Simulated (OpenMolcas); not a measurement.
Run report: CuCl, single-point calculation (part 1 of 2)

CuCl, SMILES [Cl][Cu], computed with HF/ANO-RCC-MB, RHF, DKH2 (OpenMolcas 26.06).

The geometry comes from this level: PBE0-D4/def2-TZVP.

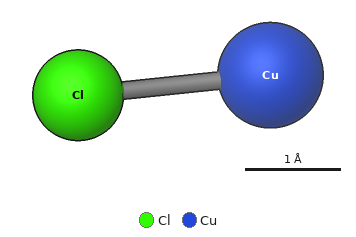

Fig. 1: The structure as given in the input (ball-and-stick view, seen at a tilt). Sticks mark near contacts.

**The input**
```
>>> EXPORT MOLCAS_PRINT=2
&GATEWAY
Coord
2
angstrom
Cl       0.898300      -0.345200       0.446400
Cu      -0.868800       0.285000      -0.442400
Basis = ANO-RCC-MB
Group = NoSym
&SEWARD
&SCF
PrOrbitals = 1
```

Machine: 1 thread of Intel Xeon @ 2.50GHz (Skylake/Cascade Lake), 176 GiB of memory available, shared host.

Launch command:
```bash
export MOLCAS_MEM=1860
pymolcas step1.inp > step1.log
```

**Log**
```
--- Start Module: gateway ---

                                              &GATEWAY

                       available to each process: 1.9 GB of memory, 1 thread

++    Symmetry information:
      ---------------------

                    Character Table for C1

                             E
                    a        1  x, y, xy, Rz, z, xz, Ry, yz, Rx, I
--

++    Basis set information:
      ----------------------

      Basis set label: CL.ANO-RCC...3S2P.

      Electronic valence basis set:
      ------------------
      Associated Effective Charge  17.000000 au
      Associated Actual Charge     17.000000 au
      Nuclear Model: Point charge

      Shell  nPrim  nBasis  Cartesian Spherical Contaminant
         s      17       3        X
         p      12       2        X

      Basis set label: CU.ANO-RCC...4S3P1D.

      Electronic valence basis set:
      ------------------
      Associated Effective Charge  29.000000 au
      Associated Actual Charge     29.000000 au
      Nuclear Model: Point charge

      Shell  nPrim  nBasis  Cartesian Spherical Contaminant
         s      21       4        X
         p      15       3        X
         d      10       1                 X
--

++    Molecular structure info:
      -------------------------

                    ************************************************
                    **** Cartesian Coordinates / bohr, angstrom ****
                    ************************************************

     Center  Label                x              y              z                     x              y              z
        1      CL1              1.697541      -0.652333       0.843574              0.898300      -0.345200       0.446400
        2      CU2             -1.641794       0.538572      -0.836015             -0.868800       0.285000      -0.442400
--

            Nuclear Potential Energy            125.66707726 au

--- Stop Module: gateway /rc=_RC_ALL_IS_WELL_ ---

--- Start Module: seward ---

                                              &SEWARD

                       available to each process: 1.9 GB of memory, 1 thread

               SEWARD will generate:
                  Multipole Moment integrals up to order  2
                  Kinetic Energy integrals
                  Nuclear Attraction integrals (point charge)
                  One-Electron Hamiltonian integrals
                  Velocity integrals
                  Relativistic Douglas-Kroll-Hess integrals:
                    - Parametrization         : EXP
                    - DKH order of Hamiltonian: 2
                    - DKH order of Properties : 0
                         - multipole moment operators
                         - electric potential operators
                         - contact operators
                  Orbital angular momentum around ( -0.4490   0.1132  -0.2361 )
                  Velocity quadrupole around ( -0.4490   0.1132  -0.2361 )
                  Atomic mean-field integrals
                  Two-Electron Repulsion integrals

                   Integrals are discarded if absolute value <: 1.00E-14
                   Integral cutoff threshold is set to       <: 1.00E-16

            Nuclear Potential Energy            125.66707726 au

      Basis set specifications :
      Symmetry species         a
      Basis functions           27

--- Stop Module: seward /rc=_RC_ALL_IS_WELL_ ---
--- Module seward spent 3 seconds ---

--- Start Module: scf ---

                                                &SCF

                       available to each process: 1.9 GB of memory, 1 thread

++    Input section:
      --------------

      Header of the integral files:

      Cartesian coordinates in angstrom:
      -----------------------------------------------------
      No.  Label        X            Y            Z
      -----------------------------------------------------
       1   CL1        0.89830000  -0.34520000   0.44640000
       2   CU2       -0.86880000   0.28500000  -0.44240000
      -----------------------------------------------------
      Nuclear repulsion energy =  125.66707726
--

++    Orbital specifications:
      -----------------------

      Symmetry species               1
                                     a
      Frozen orbitals                0
      Occupied orbitals             23
      Secondary orbitals             4
      Deleted orbitals               0
      Total number of orbitals      27
      Number of basis functions     27
--

      Molecular charge                           0.000

++    Optimization specifications:
      ----------------------------

      SCF Algorithm: Conventional
      Minimized density differences are used
      Number of density matrices in core                 5
      Maximum number of NDDO SCF iterations            400
      Maximum number of HF SCF iterations              400
      Threshold for SCF energy change             1.00E-09
      Threshold for density matrix                1.00E-04
      Threshold for Fock matrix                   1.50E-04
      Threshold for linear dependence             1.00E-09
      Threshold at which DIIS is turned on        1.50E-01
      Maximum depth in the DIIS procedure                5
      Maximum depth in the BFGS Hessian update          30
      Threshold at which QNR/C2DIIS is turned on  7.50E-02
      Threshold for Norm(delta) (QNR/C2DIIS)      1.00E-03
      All orbitals punched on: SCFORB
--

      Input vectors read from INPORB
      Orbital file label: *Guess orbitals

++ Convergence information
                                   SCF        iterations: Energy and convergence statistics

Iter     Tot. SCF        One-elec.       Two-elec.     Energy      Max Dij or  Max Fij      DNorm      TNorm      AccCon     Time
         Energy          Energy          Energy        Change      Delta Norm                                                in Sec.

 The total and one-electron energies are shifted by a value of      2000. a.u.

   1  -114.032531503 -1201.681936696   961.982327932   0.00E+00    1.38E-01*   5.53E-02*    9.61E+00   2.26E+02   None         0.
   2  -114.068847048 -1200.301006244   960.565081935  -3.63E-02*   5.47E-02*   1.40E-02*    6.59E-01   2.26E+02   EDIIS        0.
   3  -114.071752944 -1199.888583807   960.149753602  -2.91E-03*   1.49E-02*   1.33E-02*    1.05E-01   2.26E+02   c2DIIS       0.
   4  -114.072508816 -1199.523749108   959.784163031  -7.56E-04*   5.46E-03*   2.19E-03*    2.59E-02   2.26E+02   QNRc2DIIS    0.
   5  -114.072563043 -1199.468221403   959.728581100  -5.42E-05*   1.10E-02*   1.46E-03*    5.35E-03   2.26E+02   QNRc2DIIS    0.
   6  -114.072605671 -1199.341514825   959.601831893  -4.26E-05*   4.72E-04    2.04E-04*    3.80E-03   2.26E+02   QNRc2DIIS    0.
   7  -114.072606120 -1199.339246484   959.599563103  -4.49E-07*   5.87E-04    1.04E-04     6.59E-04   2.26E+02   QNRc2DIIS    0.
   8  -114.072606327 -1199.336851057   959.597167469  -2.06E-07*   3.99E-05    7.61E-06     3.17E-04   2.26E+02   QNRc2DIIS    0.
   9  -114.072606328 -1199.337272196   959.597588607  -1.18E-09*   5.24E-06    1.73E-06     4.10E-05   2.26E+02   QNRc2DIIS    0.
  10  -114.072606328 -1199.337297229   959.597613640  -3.87E-11    1.61E-06    3.78E-07     2.80E-05   2.26E+02   QNRc2DIIS    0.

       Convergence after  10 Iterations
--

 *****************************************************************************************************************************
 *                                             SCF/KS-DFT Program, Final results                                             *
 *                                                       Final Results                                                       *
 *****************************************************************************************************************************

::    Total SCF energy                              -2114.0726063279
      One-electron energy                           -3199.3372972295
      Two-electron energy                             959.5976136404
      Nuclear repulsion energy                        125.6670772612
      Kinetic energy (interpolated)                  2211.6352710965
      Virial theorem                                    0.9558866392
      Total spin, S(S+1)                                0.0000000000
      Total spin, S                                     0.0000000000
      Max non-diagonal density matrix element           0.0000015157
      Max non-diagonal Fock matrix element              0.0000002310

      All orbitals with orbital energies smaller than  E(LUMO)+0.5 are printed

++    Molecular orbitals:
      -------------------

      Title: SCF orbitals

      Molecular orbitals for symmetry species 1: a

          Orbital            1         2         3         4         5         6         7         8         9        10
          Energy         -332.3475 -105.0458  -41.5619  -35.7063  -35.7063  -35.7039  -10.4845   -7.8852   -7.8825   -7.8825
          Occ. No.          2.0000    2.0000    2.0000    2.0000    2.0000    2.0000    2.0000    2.0000    2.0000    2.0000
```

Run time: the OpenMolcas run behind this (2 atoms in its input) took 5.1 s of wall time on one thread of Intel Xeon Platinum 8259CL (Skylake/Cascade Lake). The machine was shared, so the time is rough.
